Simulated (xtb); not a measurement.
Run report: C3H8SSi, geometry relaxation (part 5 of 5)

Continued. System: C3H8SSi, SMILES C[SiH]1CCS1. Method: GFN2-xTB (xtb 6.7.1 later snapshot). 

Geometry of the input (Å):
```
C  -1.4474  -1.1634  1.1426
Si -0.0896  0.1520  0.8149
C  1.0301  -0.0635  -0.6896
C  0.5874  1.2540  -1.3157
S  -0.7556  1.8203  -0.1794
H  -1.9423  -0.8831  1.8681
H  -1.9132  -1.3847  0.2640
H  -0.9640  -2.1509  1.5716
H  0.7217  0.4526  2.1059
H  2.1689  -0.1241  -0.5591
H  0.7714  -0.8970  -1.2872
H  0.2299  1.1680  -2.3146
H  1.5133  1.9450  -1.3469
```

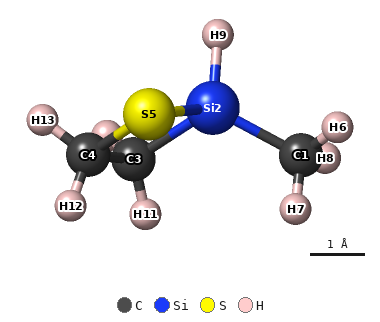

*The geometry at step 17 of the log (ball-and-stick view, seen at a tilt; atoms are numbered from 1 in the order of the input).*

**Trajectory as extended XYZ, continued**
```
13
Properties=species:S:1:pos:R:3 step=15 energy=-421.10945
C    -1.3704   -1.2009    1.1723
Si   -0.0337    0.1038    0.8721
C     1.0385   -0.0755   -0.6960
C     0.6376    1.2601   -1.3295
S    -0.6954    1.8587   -0.2089
H    -2.0856   -0.8522    1.9092
H    -1.9178   -1.4258    0.2616
H    -0.9343   -2.1220    1.5441
H     0.7186    0.4622    2.0753
H     2.1123   -0.1388   -0.5309
H     0.7594   -0.9141   -1.3324
H     0.2397    1.1768   -2.3382
H     1.4417    1.9929   -1.3244
13
Properties=species:S:1:pos:R:3 step=16 energy=-421.10962
C    -1.3696   -1.2025    1.1720
Si   -0.0357    0.1045    0.8704
C     1.0378   -0.0754   -0.6966
C     0.6387    1.2612   -1.3292
S    -0.6918    1.8625   -0.2082
H    -2.0855   -0.8529    1.9087
H    -1.9177   -1.4311    0.2621
H    -0.9316   -2.1212    1.5466
H     0.7154    0.4645    2.0751
H     2.1109   -0.1425   -0.5307
H     0.7563   -0.9130   -1.3335
H     0.2402    1.1781   -2.3379
H     1.4431    1.9931   -1.3243
13
Properties=species:S:1:pos:R:3 step=17 energy=-421.10969
C    -1.3693   -1.2032    1.1718
Si   -0.0367    0.1050    0.8695
C     1.0374   -0.0753   -0.6969
C     0.6394    1.2618   -1.3291
S    -0.6897    1.8646   -0.2079
H    -2.0850   -0.8528    1.9087
H    -1.9177   -1.4348    0.2626
H    -0.9299   -2.1210    1.5477
H     0.7128    0.4657    2.0748
H     2.1103   -0.1448   -0.5308
H     0.7542   -0.9122   -1.3339
H     0.2407    1.1788   -2.3377
H     1.4441    1.9933   -1.3243
13
Properties=species:S:1:pos:R:3 step=18 energy=-421.10974
C    -1.3693   -1.2036    1.1717
Si   -0.0375    0.1056    0.8690
C     1.0368   -0.0751   -0.6972
C     0.6401    1.2624   -1.3290
S    -0.6882    1.8658   -0.2078
H    -2.0845   -0.8527    1.9089
H    -1.9177   -1.4382    0.2633
H    -0.9286   -2.1208    1.5485
H     0.7105    0.4663    2.0743
H     2.1097   -0.1463   -0.5312
H     0.7523   -0.9114   -1.3343
H     0.2415    1.1796   -2.3375
H     1.4454    1.9934   -1.3242
13
Properties=species:S:1:pos:R:3 step=19 energy=-421.10976
C    -1.3694   -1.2037    1.1717
Si   -0.0377    0.1057    0.8689
C     1.0365   -0.0750   -0.6974
C     0.6405    1.2626   -1.3290
S    -0.6880    1.8659   -0.2079
H    -2.0842   -0.8525    1.9090
H    -1.9179   -1.4397    0.2638
H    -0.9282   -2.1206    1.5490
H     0.7095    0.4664    2.0742
H     2.1095   -0.1467   -0.5316
H     0.7514   -0.9110   -1.3345
H     0.2421    1.1802   -2.3376
H     1.4462    1.9935   -1.3241
```

**Key numbers**

| quantity | value |
| --- | --- |
| outcome | converged |
| electrons treated | 30 |
| total energy | −15.475498 hartree |
| dispersion energy | −0.008695 hartree |
| basis functions | 40 |
| HOMO | −9.71 eV |
| LUMO | −5.75 eV |
| dipole moment | 3.45 D |
| hardware | 1 thread of Arm Neoverse V1, 24 GiB of memory available, shared host |
| peak memory | 0.074 GiB |

**Notes**

Settings noted for this run: method = gfn2-xtb; task = optimise; x = {"model_hessian": "swart"}; opt_level = tight; partner = base.

Run time: the xtb run behind this (13 atoms in its input) needed 0.15 s of wall time on one thread of Arm Neoverse V1. Launch command: `xtb struc.xyz -c 0 --input input.inp --gfn 2 --opt tight | tee struc.out`. The machine was shared with other jobs, which can slow a run.
